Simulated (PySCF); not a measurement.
**Run report: CH₃NS (charge +1), single-point calculation**

System: CH₃NS, charge +1, multiplicity 2.
Method: BHLYP/aug-cc-pVDZ, UKS (PySCF 2.14.0).

The geometry is that of the parent species in another charge or spin state. The geometry comes from this level: PBE0-D4/def2-TZVP.

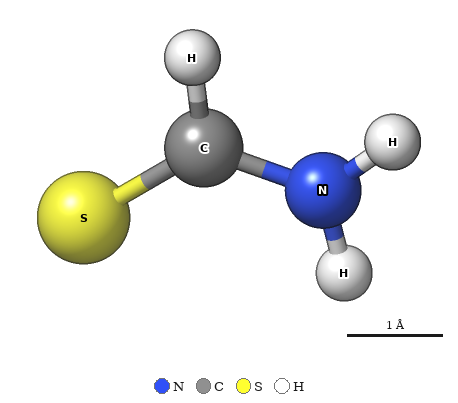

Fig. 1: The input geometry (ball-and-stick view, seen at a tilt).

The input (input.py)
```python
from pyscf import gto, dft

mol = gto.M(
    atom='''
N       -0.636300      -0.048520      -0.353380
C        0.513110       0.141070       0.297200
S        1.569440      -1.020450       0.735440
H       -0.905950      -0.983900      -0.612500
H       -1.239950       0.718840      -0.591650
H        0.699650       1.192950       0.524900
''',
    charge=1,
    spin=1,
    verbose=3,
    max_memory=1860,
    basis='aug-cc-pvdz',
)

mf = dft.UKS(mol, xc='bhandhlyp')
mf.grids.level = 5
mf.conv_tol = 1e-10
mf.kernel()
if not mf.converged:
    mf = mf.newton().run(mf.mo_coeff, mf.mo_occ)

energy = mf.e_tot
print('E(%s) = %.9f' % ('BHLYP', energy))
```

Hardware: 1 thread of Arm Neoverse N1, 24 GiB of memory available, shared host.

Launch command:
```bash
OMP_NUM_THREADS=1 python input.py
```

The program's output
```
WARN: HOMO -0.286502177360964 >= LUMO -0.286502177360965

converged SCF energy = -492.494954434943  <S^2> = 0.75729484  2S+1 = 2.0072816
E(BHLYP) = -492.494954435
```

Results in brief

```csv
quantity,value
outcome,converged
total energy,−492.494954 hartree
basis functions,100
⟨S²⟩,0.757
wall time,54 s
peak memory,0.52 GiB
```

Further notes kept with the run: dipole of an ion depends on the origin.
